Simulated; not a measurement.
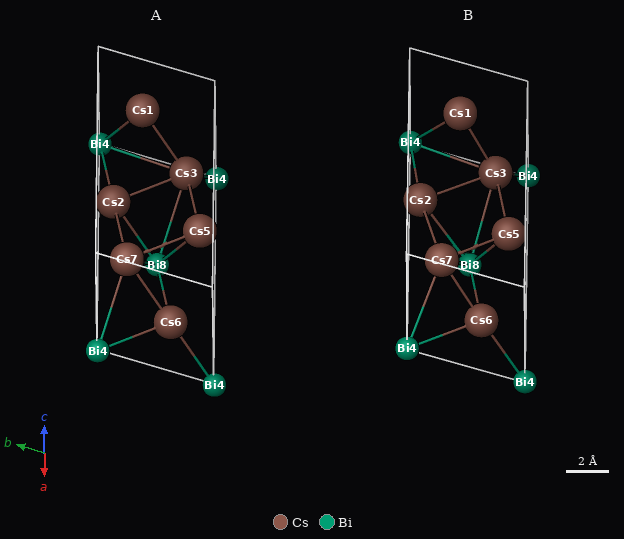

Two geometries of a crystal of Cs3Bi (built on the cubic alkali pnictide (D0 type), drawn at one scale. One is the start of a relaxation, the other its converged end. The picture is a ball-and-stick view of the cell of the calculation, reduced to other axes, seen from a free direction. Lengths and directions refer to the drawn axes.

Level of theory: DFT, PBEsol, plane waves, PAW. Settings: plane-wave cutoff 420 eV; k-point mesh 4 × 4 × 4; occupations fermi dirac; smearing width 0.05 eV; no spin polarisation; cell and atoms relaxed; force threshold 0.01 eV/Å; at most 120 steps.

Question: Which geometry has the lower energy?

Answer: Structure A is the relaxed one. Case: shaken. The largest move relative to the cell is that of Cs1, 0.30 Å roughly along [1 3 1]. Largest moves by element: Cs 0.30 Å, Bi 0.16 Å. The volume changes by −1.6 %, with a 6.458 → 6.492 Å (+0.5 %), b 6.530 → 6.495 Å (−0.5 %), c 11.287 → 11.243 Å (−0.4 %), α 90.9° → 90.0°, β 105.7° → 106.8°, γ 119.2° → 120.0°. Some distances before and after: Cs1–Cs2 4.121 → 4.596 Å, Cs5–Cs7 4.367 → 3.977 Å, Cs5–Bi8 3.636 → 3.979 Å, Cs1–Cs3 4.317 → 3.978 Å. Within 0.06 Å the space group is P1 at the start and Fm-3m at the end; at a tighter tolerance small leftover displacements or strains of the cell lower it. After 4 accepted moves (5 points after the start) the energy has fallen by 0.279 eV per cell of the calculation. The largest force component goes from 0.44 to 0.0012 eV/Å. Pressure: 0.03 GPa at the start and 0.00 GPa at the end. At 1 point the geometry stayed and the basis and grid were re-selected for the new cell (energy shift of 0.2 meV per cell of the calculation at most each time).

Run time: the PBEsol relaxation behind this (8 atoms in its input) took 3.3 min of wall time on 2 threads of Arm Neoverse V1, with a peak memory of 0.9 GiB. Command: `dft run input.yaml --threads 2 --pin off --max-ram 2211MiB --backend cpu --events-out ev --progress --plain --runs-dir out`. The host was shared with other jobs. The program was a development build.
